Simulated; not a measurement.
**NCO (SMILES [N]=C=O): levels of theory compared**

Wanted: a comparison of 6 runs (UHF/aug-cc-pVDZ, U-r2SCAN/6-31G**, UB3LYP/6-31G*, UPBE/6-31G*, UPBE0/pcseg-1, RPA@revPBE0/6-311G*) of NCO. 

The calculation is run with an electronic-structure code.

8 further runs of the same task are left out: 1 that didn't finish, 7 set aside as unsound or not needed.

### Step 1. Starting point

The species is NCO (3 atoms), meant as a doublet with charge 0. As SMILES, `[N]=C=O`. Geometry: relaxed at PBE0-D4/def2-TZVP.

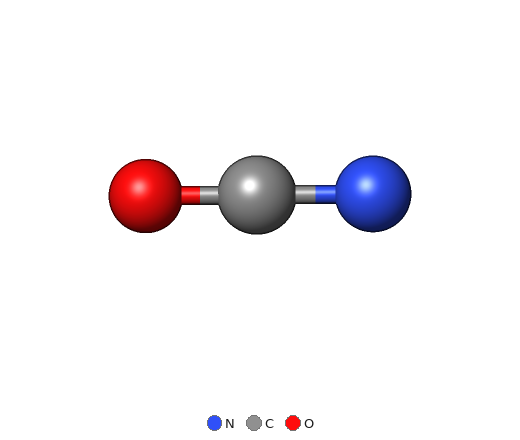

The structure, seen from a chosen angle (nitrogen blue, carbon grey, oxygen red).

### Step 2. Energy and gradient at UHF/aug-cc-pVDZ (run 1)

run.yaml reads:

```yaml
crystal:
  periodic: [false, false, false]
  atoms:
    - {symbol: N, position_ang: [0.968200, 0.423100, 0.579200]}
    - {symbol: C, position_ang: [-0.013800, -0.006000, -0.008300]}
    - {symbol: O, position_ang: [-0.954400, -0.417100, -0.571000]}
basis:
  gaussian: {orbitals: aug-cc-pVDZ}
total_charge: 0
magnetization: {spin_polarized: true, initial_magnetization: 1}
hamiltonian: {xc: hf}
accuracy: high
output: {forces: true, orbitals: {seedname: orbitals}}
```

Started as:

```bash
$ dft run run.yaml --threads 1 --pin off --max-ram 2610MiB --events-out events.jsonl --progress --plain --runs-dir runs
```

The program printed:

```text
Warning: RAYON_NUM_THREADS=1 ignored (pool sized by the plan → 1); use --threads N
Functional definition: HF
  name "HF"
  exchange = exact_x
  correlation = 0
1209 factors; integrals over basis functions are off by at most 2.6e-9 eV
mean field evaluation 1: about -4546.6356 eV, gradient 1.9e1 eV
mean field evaluation 2: about -4546.6366 eV, gradient 1.9e1 eV
mean field evaluation 4: about -4548.3974 eV, gradient 2.8e0 eV
mean field evaluation 8: about -4548.4993 eV, gradient 2.5e-1 eV
mean field evaluation 16: about -4548.2212 eV, gradient 5.0e0 eV
mean field evaluation 32: about -4548.5043 eV, gradient 1.0e-3 eV
mean field evaluation 64: about -4548.5043 eV, gradient 1.5e-7 eV
mean field evaluation 96: about -4548.5043 eV, gradient 1.0e-6 eV
mean field evaluation 128: about -4548.5043 eV, gradient 3.7e-9 eV
mean field evaluation 160: about -4548.4539 eV, gradient 2.1e0 eV
mean field evaluation 192: about -4548.5043 eV, gradient 1.6e-4 eV
mean field evaluation 224: about -4548.5043 eV, gradient 1.6e-4 eV
mean field evaluation 256: about -4548.5043 eV, gradient 1.6e-4 eV
mean field evaluation 288: about -4548.5041 eV, gradient 4.4e-2 eV
mean field evaluation 320: about -4548.5042 eV, gradient 1.9e-2 eV
mean field -4548.50425024 eV, -167.1544481095 hartree, gradient 1.3e-11 eV, S^2 0.838880; 2 other end points of the search recorded, 0 dependent functions left out
the calculation of the forces begins
reference -4548.50425024 eV, -167.1544481095 hartree; 11, 10 occupied and 58, 59 virtual orbitals, 1209 factors
Total energy: -4548.50425024 eV, -167.1544481095 hartree
Atom 0 at     0.968200     0.423100     0.579200 Å, force    -0.574218    -0.250692    -0.343615 eV/Å
Atom 1 at    -0.013800    -0.006000    -0.008300 Å, force    -0.624053    -0.273257    -0.373152 eV/Å
Atom 2 at    -0.954400    -0.417100    -0.571000 Å, force     1.198271     0.523949     0.716767 eV/Å
Dipole moment:    -0.127593    -0.055730    -0.076343 e Å
```

Wall time 47 s (1 thread of Arm Neoverse V1, shared host).

### Step 3. Energy and forces at U-r2SCAN/6-31G(d,p) (spherical functions) (run 2)

run.yaml reads:

```yaml
crystal:
  periodic: [false, false, false]
  atoms:
    - {symbol: "N", position_ang: [0.968200, 0.423100, 0.579200]}
    - {symbol: C, position_ang: [-0.013800, -0.006000, -0.008300]}
    - {symbol: O, position_ang: [-0.954400, -0.417100, -0.571000]}
basis:
  gaussian: {orbitals: 6-31G_st__st_-spherical.json}
magnetization: {spin_polarized: true, initial_magnetization: 1}
hamiltonian: {xc: r2scan}
accuracy: high
output: {forces: true, orbitals: {seedname: orbitals}}
```

The basis set 6-31G** is read from a file made from the Basis Set Exchange's data (not shown).

Started as:

```bash
$ dft run run.yaml --threads 1 --pin off --max-ram 2610MiB --events-out events.jsonl --progress --plain --runs-dir runs
```

The program printed:

```text
Warning: RAYON_NUM_THREADS=1 ignored (pool sized by the plan → 1); use --threads N
Functional definition: r2SCAN
  name "r2SCAN"
  parameter k0 = 0.174
  parameter k1 = 0.065
  parameter a1 = 4.9479
  exchange = r2scan_x(k0 = k0, k1 = k1, a1 = a1)
  correlation = r2scan_c
807 factors; integrals over basis functions are off by at most 2.8e-9 eV
mean field evaluation 1: about -4567.0190 eV, gradient 2.3e1 eV
mean field evaluation 2: about -4563.8023 eV, gradient 3.6e1 eV
mean field evaluation 4: about -4569.0399 eV, gradient 6.1e0 eV
mean field evaluation 8: about -4569.1906 eV, gradient 4.6e-2 eV
mean field evaluation 16: about -4569.1906 eV, gradient 1.4e-5 eV
mean field evaluation 32: about -4568.9763 eV, gradient 5.4e0 eV
mean field -4569.19058153 eV, -167.9146567627 hartree, gradient 4.0e-8 eV, S^2 0.762257; 2 other end points of the search recorded, 0 dependent functions left out
the calculation of the forces begins
reference -4569.19058198 eV, -167.9146567792 hartree; 11, 10 occupied and 31, 32 virtual orbitals, 807 factors
Total energy: -4569.19058198 eV, -167.9146567792 hartree
Atom 0 at     0.968200     0.423100     0.579200 Å, force     0.969822     0.423949     0.580155 eV/Å
Atom 1 at    -0.013800    -0.006000    -0.008300 Å, force     0.375701     0.163950     0.224847 eV/Å
Atom 2 at    -0.954400    -0.417100    -0.571000 Å, force    -1.345523    -0.587898    -0.805001 eV/Å
Dipole moment:    -0.133972    -0.058520    -0.080159 e Å
```

Run time: 29 s. Hardware: 1 thread of Arm Neoverse V1, shared host.

Runs 3 to 4 aren't shown in full; the table further down has their settings and results.

### Step 4. Energy and forces at UPBE0/pcseg-1 (run 5)

in.yaml reads:

```yaml
crystal:
  periodic: [false, false, false]
  atoms:
    - {symbol: "N", position_ang: [0.968200, 0.423100, 0.579200]}
    - {symbol: C, position_ang: [-0.013800, -0.006000, -0.008300]}
    - {symbol: O, position_ang: [-0.954400, -0.417100, -0.571000]}
basis:
  gaussian: {orbitals: pcseg-1.json}
magnetization: {spin_polarized: true, initial_magnetization: 1}
hamiltonian: {xc: {name: PBE0}}
accuracy: high
output: {forces: true, orbitals: {seedname: orbitals}}
```

The basis set pcseg-1 is read from a file made from the Basis Set Exchange's data (not shown).

Started as:

```bash
$ dft run in.yaml --threads 1 --pin off --max-ram 2610MiB --events-out events.jsonl --progress --plain --runs-dir runs
```

The program printed:

```text
Warning: RAYON_NUM_THREADS=1 ignored (pool sized by the plan → 1); use --threads N
Functional definition: PBE0
  name "PBE0"
  parameter a = 0.25
  parameter kappa = 0.804
  parameter beta = 0.06672455060314922
  exchange = (1 - a)*pbe_x(kappa = kappa, mu = beta*pi^2/3) + a*exact_x
  correlation = pbe_c(beta = beta)
840 factors; integrals over basis functions are off by at most 2.8e-9 eV
mean field evaluation 1: about -4563.6178 eV, gradient 2.2e1 eV
mean field evaluation 2: about -4562.5335 eV, gradient 2.9e1 eV
mean field evaluation 4: about -4565.4805 eV, gradient 5.2e-1 eV
mean field evaluation 8: about -4565.6402 eV, gradient 3.0e-1 eV
mean field evaluation 16: about -4565.6407 eV, gradient 1.1e-4 eV
mean field evaluation 32: about -4565.6407 eV, gradient 2.9e-6 eV
mean field -4565.64066815 eV, -167.7841998519 hartree, gradient 2.7e-8 eV, S^2 0.764113; 3 other end points of the search recorded, 0 dependent functions left out
the calculation of the forces begins
reference -4565.64066936 eV, -167.7841998965 hartree; 11, 10 occupied and 31, 32 virtual orbitals, 840 factors
Total energy: -4565.64066936 eV, -167.7841998965 hartree
Atom 0 at     0.968200     0.423100     0.579200 Å, force     0.289858     0.126856     0.173296 eV/Å
Atom 1 at    -0.013800    -0.006000    -0.008300 Å, force     0.143502     0.062342     0.086077 eV/Å
Atom 2 at    -0.954400    -0.417100    -0.571000 Å, force    -0.433360    -0.189198    -0.259373 eV/Å
Dipole moment:    -0.124433    -0.054352    -0.074444 e Å
```

Run time: 41 s. Hardware: 1 thread of Arm Neoverse V1, shared host.

### Step 5. The energy at RPA@revPBE0/6-311G(d) (density fitting with def2-universal-jkfit) (run 6)

job.yaml reads:

```yaml
crystal:
  periodic: [false, false, false]
  atoms:
    - {symbol: "N", position_ang: [0.968200, 0.423100, 0.579200]}
    - {symbol: C, position_ang: [-0.013800, -0.006000, -0.008300]}
    - {symbol: O, position_ang: [-0.954400, -0.417100, -0.571000]}
basis:
  gaussian:
    orbitals: 6-311G_st_.json
    fitting: {mean_field: def2-universal-jkfit}
    final_grid: {core_spheres: 4, valence_spheres: 4, degree: 11}
magnetization:
  spin_polarized: false
  initial_magnetization: 1
hamiltonian:
  xc: {name: revPBE0}
correlation:
  method: rpa
  electrons: all
scf:
  omitted_lower_state_checks: [stability]
```

The basis set 6-311G* is read from a file made from the Basis Set Exchange's data (not shown).

Started as:

```bash
$ dft run job.yaml --threads 1 --pin off --max-ram 2610MiB --events-out events.jsonl --progress --plain --runs-dir runs
```

The program printed:

```text
Warning: RAYON_NUM_THREADS=1 ignored (pool sized by the plan → 1); use --threads N
Functional definition: revPBE0
  name "revPBE0"
  parameter a = 0.25
  parameter kappa = 1.245
  parameter beta = 0.06672455060314922
  exchange = (1 - a)*pbe_x(kappa = kappa, mu = beta*pi^2/3) + a*exact_x
  correlation = pbe_c(beta = beta)
these checks for a lower state are left out or cut short: stability
229 factors; integrals over basis functions are off by at most 1.9e-1 eV
mean field evaluation 1: about -4568.8381 eV, gradient 3.1e1 eV
mean field evaluation 2: about -4568.8541 eV, gradient 3.1e1 eV
mean field evaluation 4: about -4570.4457 eV, gradient 6.2e0 eV
mean field evaluation 8: about -4570.5282 eV, gradient 4.8e-2 eV
mean field evaluation 16: about -4570.5277 eV, gradient 5.8e-6 eV
mean field -4570.52772527 eV, -167.9637958887 hartree, gradient 5.8e-6 eV, S^2 0.750000; 0 other end points of the search recorded, 0 dependent functions left out
mean field evaluation 32: about -4545.9108 eV, gradient 2.2e0 eV
reference -4548.12323229 eV, -167.1404459581 hartree; 11, 10 occupied and 43, 44 virtual orbitals, 229 factors
Total energy: -4568.01480951 eV, -167.8714479377 hartree
Checks for a lower state left out: stability
```

Run time: 0.62 s. Hardware: 1 thread of Arm Neoverse V1, shared host.

### Step 6. Overview of the runs

```
run                                                            level      task  accuracy  energy (Eh)  dipole moment (D)  HOMO energy (eV)  LUMO energy (eV)  wall time
  1                                                  UHF/aug-cc-pVDZ  gradient      high  -167.154448               0.76            -12.30             -0.62       47 s
  2                           U-r2SCAN/6-31G** (spherical functions)  gradient      high  -167.914657               0.80             -7.71             -6.59       29 s
  3                              UB3LYP/6-31G* (spherical functions)  gradient      high  -167.996789               0.76             -8.53             -5.94       32 s
  4                                UPBE/6-31G* (spherical functions)  gradient      high  -167.819363               0.82             -7.28             -6.91       31 s
  5                                                    UPBE0/pcseg-1  gradient      high  -167.784200               0.74             -9.11             -5.93       41 s
  6  RPA@revPBE0/6-311G* (density fitting with def2-universal-jkfit)    energy    medium  -167.871448                  –                 –                 –     0.62 s
```

### Step 7. Results

```
                                quantity          value
                     run 6: total energy  -167.87145 Eh
           run 6: RPA correlation energy     -731.0 mEh
run 6: ⟨S²⟩ of the reference determinant          0.750
```

Over runs 1, 2, 3, 4, 5 the dipole moment (its size) runs from 0.74 D (UPBE0/pcseg-1) to 0.82 D (UPBE/6-31G*). The two ends differ in method and basis. Totals of different functionals can't be ranked against each other. All runs together took 3 min, the longest 47 s.
